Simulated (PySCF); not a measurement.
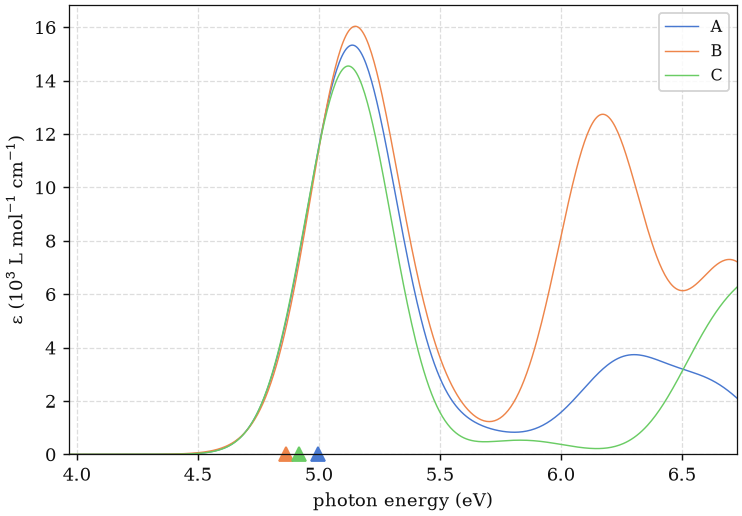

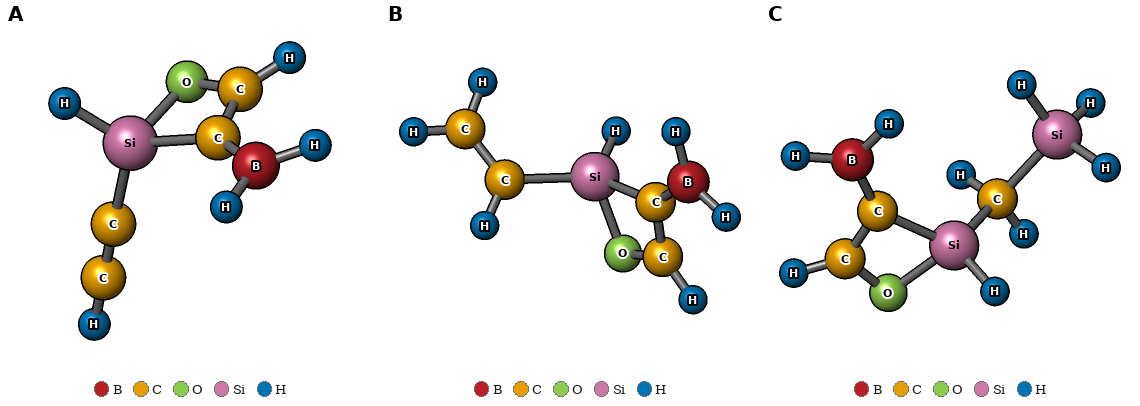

Related molecules: A is C₄H₅BOSi, SMILES BC1=CO[Si@H]1C#C; B is C₄H₇BOSi, SMILES BC1=CO[Si@H]1C=C; C is C₃H₉BOSi₂, SMILES BC1=CO[Si@H]1C[SiH3]. Vertical TDDFT absorption, CAM-B3LYP/def2-SVPD with PySCF 2.14.0, at a GFN2-xTB geometry (no frequency check); Gaussians of 1/e half-width 0.25 eV, triangles mark S1, and the range ends where the computed states of one molecule run out.

### How does the lowest singlet move?

A: 5.00 eV (f = 0.010, mainly HOMO−1 → LUMO (81 %)); B: 4.87 eV (f = 0.005, mainly HOMO−1 → LUMO (84 %)); C: 4.92 eV (f = 0.001, mainly HOMO−1 → LUMO (96 %)). From A to B it shifts 0.13 eV to the red. From A to C it shifts 0.08 eV to the red.

### And the brightest state of each within the range drawn?

A: S2 at 5.13 eV, f = 0.21; B: S2 at 5.15 eV, f = 0.24; C: S2 at 5.12 eV, f = 0.22.

Caveats, for all or some of the runs: core orbitals are frozen in the response; one conformer of a flexible molecule; the tight-binding geometry is rougher than a DFT one and adds to the error.

Cost: 3 timed runs behind this (TDDFT CAM-B3LYP/def2-SVPD; inputs of 12 to 16 atoms) took 35 to 58 s of wall time each, on one thread of Arm Neoverse V1. The hosts were shared with other jobs.
